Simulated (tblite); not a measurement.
```xyz
20
charge 0, multiplicity 1
N     3.6484   -0.3703    0.2179
Si    2.7315    0.8783   -0.5360
C     0.9164    0.4221   -0.3147
C     0.4460   -0.8684   -0.5391
C    -0.8895   -1.1837   -0.3827
C    -1.8187   -0.2200    0.0012
Si   -3.6361   -0.6724    0.2082
C    -1.3507    1.0728    0.2161
C    -0.0138    1.3852    0.0603
H     4.6523   -0.2968    0.2231
H     3.3765   -1.3314    0.0890
H     3.0646    2.1000    0.1977
H     2.9902    1.0731   -1.9766
H     1.1381   -1.6430   -0.8427
H    -1.2233   -2.1978   -0.5612
H    -4.2072   -1.0150   -1.0980
H    -4.3559    0.4669    0.7794
H    -3.7470   -1.8331    1.0967
H    -2.0472    1.8458    0.5122
H     0.3204    2.3985    0.2364
```

Work out the structure from the coordinates.

It has 20 atoms: 6 carbon, 11 hydrogen, 1 nitrogen and 2 silicon (C₆H₁₁NSi₂). Its SMILES string is `N[SiH2]c1ccc([SiH3])cc1`. Independent rings (smallest set): 1 of 6 members, 1 of them aromatic. Among its groups: Si–H bond, Si–N bond. The point group is C1. Coordination, clear cases only: 2 Si tetrahedral; 6 C trigonal planar.

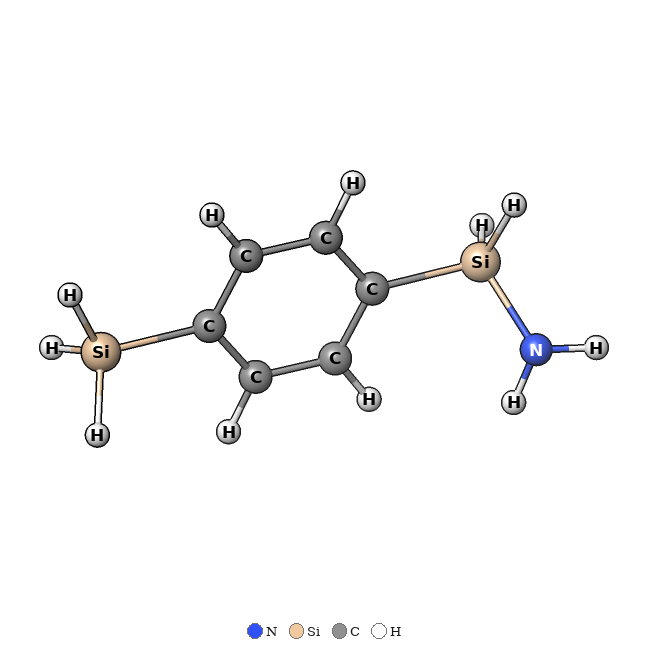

The picture comes from a calculation with tblite.

Time and hardware: the GFN2-xTB harmonic vibrations run behind this (20 atoms in its input) took 0.69 s of wall time on one thread of AMD EPYC 9R45, with a peak memory of 0.18 GiB. The host was shared with other jobs.
